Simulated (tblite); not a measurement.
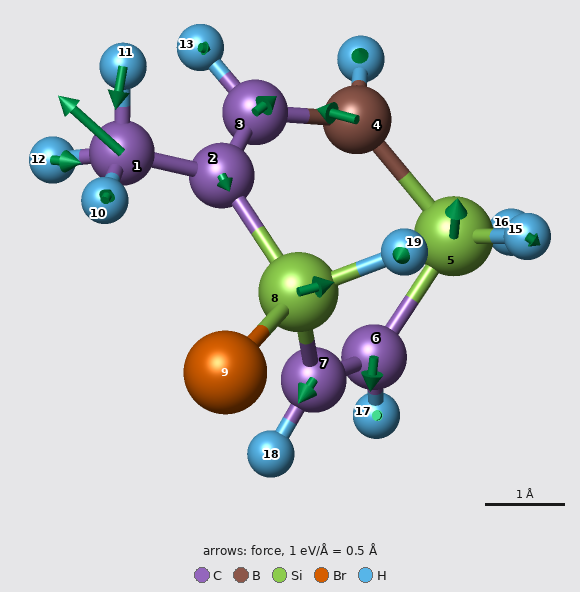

Starting geometry of C5H10BBrSi2 with the computed forces as green arrows. The picture is a ball-and-stick view, seen from a free direction.

Level of theory: GFN2-xTB geometry optimisation, gas phase (tblite). 

**Is this structure relaxed? If not, where do the atoms go?**

It isn't relaxed: the largest force vector, on a C atom, is 2.20 eV/Å. The final displacements have little in common with the starting forces (cosine between the two patterns 0.23). After 122 geometry steps the energy has fallen by 51.2 kJ/mol. An H atom moves most after the best rigid fit: 1.01 Å. By element the largest moves are H 1.01 Å, Br 0.31 Å, B 0.20 Å, Si 0.16 Å, C 0.10 Å. Among the contacts that change: Si–Si 3.418 → 3.372 Å, C–H 1.134 → 1.089 Å, C–Si 1.850 → 1.895 Å, C–C 1.466 → 1.495 Å. Bond angles that change, for instance: C–Si–H 106.2° → 116.4°, B–Si–C 105.8° → 115.0°, C–Si–H 113.0° → 104.0°. Among other motions, torsion angles change about C–C by about 55°, B–Si by about 35°, B–C by about 25°. The run took 1.5 s on 1 thread of Arm Neoverse V1, with other jobs on the host.
